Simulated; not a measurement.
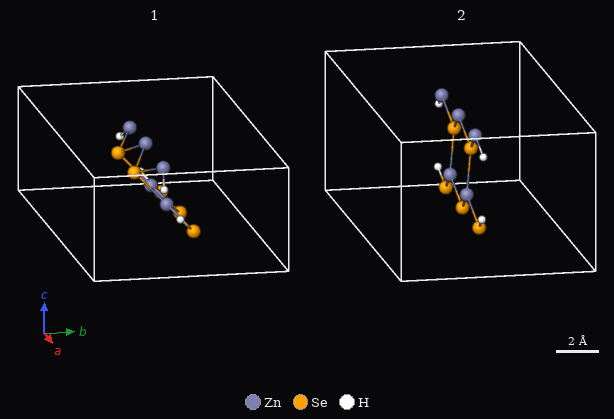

Two geometries of a wire of composition Zn5H4Se5, drawn at one scale. One is the start of a relaxation, the other its converged end. Style: ball-and-stick. Shown: the cell of the calculation, with the vacuum cut short, slightly off an axis.

Theory: DFT PBEsol, scalar-relativistic, plane waves, PAW. (plane-wave cutoff 420 eV; k-point mesh 1 × 1 × 5; occupations gaussian; smearing width 0.05 eV; no spin polarisation; cell relaxed at fixed a, b, alpha, beta, gamma; force threshold 0.02 eV/Å; at most 45 steps)

Which geometry has the lower energy?

Structure 1 is the relaxed one. Case: armchair ribbon, 5 formula units a period, edges capped with H. The energy falls by 1.469 eV per cell of the calculation in 24 accepted moves (25 points after the start). The largest force component goes from 0.73 to 0.019 eV/Å. At 1 point the geometry stayed and the basis and grid were re-selected for the new cell (energy shift of 12.0 meV per cell of the calculation at most each time). The largest moves relative to the centre of the atoms, 1.46 Å, are those of Se atoms. By element the largest moves are Se 1.46 Å, H 0.70 Å, Zn 0.39 Å. Along the periodic axis the drawn cell goes c 6.981 → 5.213 Å (−25.3 %). Among the contacts that change: Se–Zn 2.335 → 2.452 Å, Se–Zn 2.335 → 2.407 Å, Se–Zn 2.335 → 2.376 Å, H–Se 1.470 → 1.497 Å. Among the angles between lasting bonds that change: Zn–Se–Zn 119.3° → 86.8°, Zn–Se–Zn 119.3° → 87.5°, Zn–Se–Zn 119.3° → 88.7°.

The PBEsol cell relaxation behind this (14 atoms in its input) took 2.9 min on 4 threads of Intel Xeon 6975P-C (Granite Rapids), with a peak memory of 1.9 GiB. Command: `dft run input.yaml --threads 4 --pin off --max-ram 11264MiB --backend cpu --events-out ev --progress --plain --runs-dir out`. The host was shared, so the time is rough. The program was a development build.
